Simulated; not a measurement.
# Amorphous Zn₁₃Cd₂₁Se₁₂S₂₂: density of states

Amorphous Zn₁₃Cd₂₁Se₁₂S₂₂. The cell has 68 atoms. It was melted and quenched with a classical force field, then relaxed with the functional used here. Computed with RPBE (a plane-wave cutoff of 420 eV and the Γ point alone). The curves show what each element contributes.

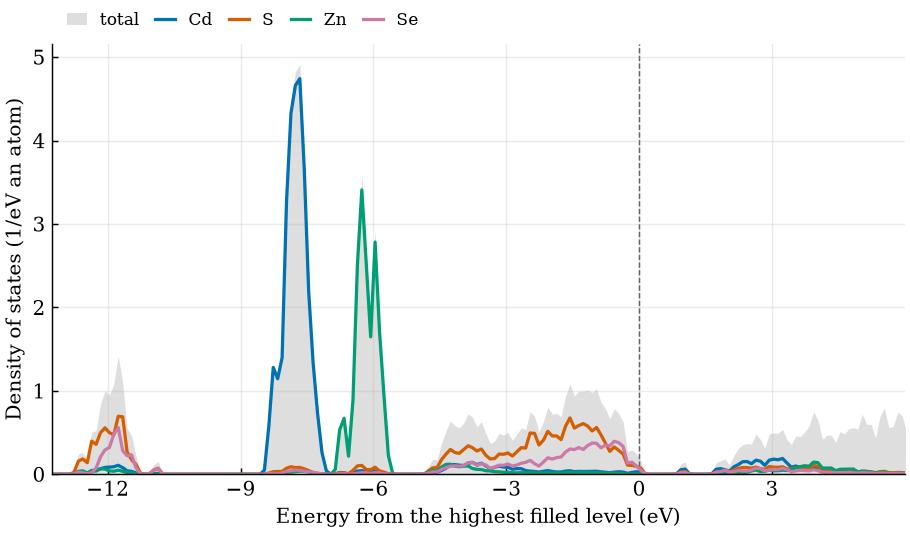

The gap between the highest filled and the lowest empty level is 1.0 eV. Only the Γ point was run; other k-points may narrow this a little. The uppermost 1.5 eV of filled states are a mix of S p (50 %) and Se p (40 %). Above the gap the curves fall short of the total, since atomic orbitals describe the empty states only in part. RPBE as a rule gives too small a gap. Another cell of the same composition would give somewhat different levels, above all at the edges of the gap, where single levels can stand apart from the rest.

Cost of the run (SCF and DOS, RPBE, Zn13Cd21Se12S22, 68 atoms, k-mesh 1×1×1, cutoff 420 eV): 68 s of wall time on 4 threads of Arm Neoverse V1, shared host.
